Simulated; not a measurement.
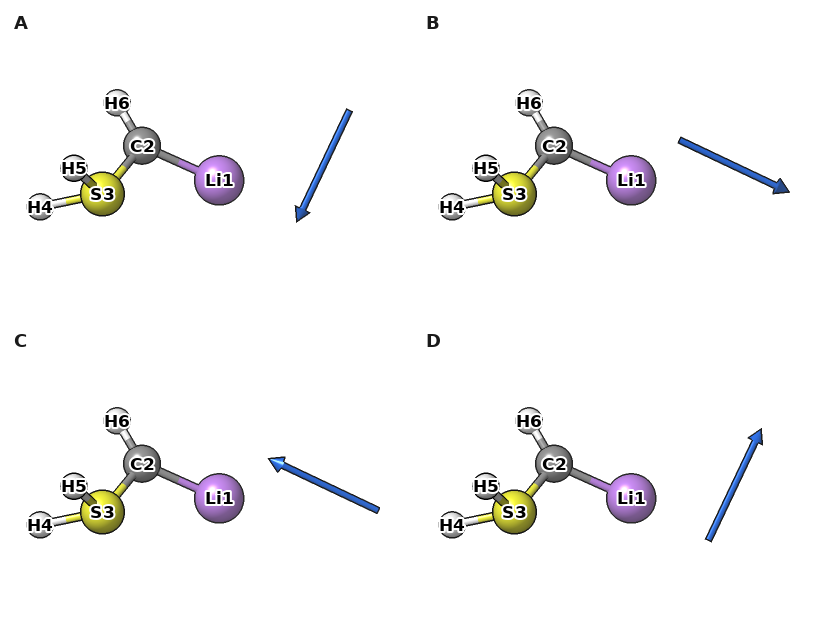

The same molecule four times, each with an arrow. The computed structure is the end point of a PBE-D4/def2-SVP optimisation. No frequency run is at hand to confirm it as a minimum. Method: RKS PBE-D4/def2-SVP.

Question: Which arrow points along the dipole moment, from the negative to the positive end?

Answer: B. The dipole moment is 4.29 D; it points from the side of H4, H5 to the side of Li1 (the outermost atoms at the two ends).

The run behind this (6 atoms in its input) took 16 s of wall time on 2 threads of Arm Neoverse V1. The host was shared, so the time is rough. The program was a development build.
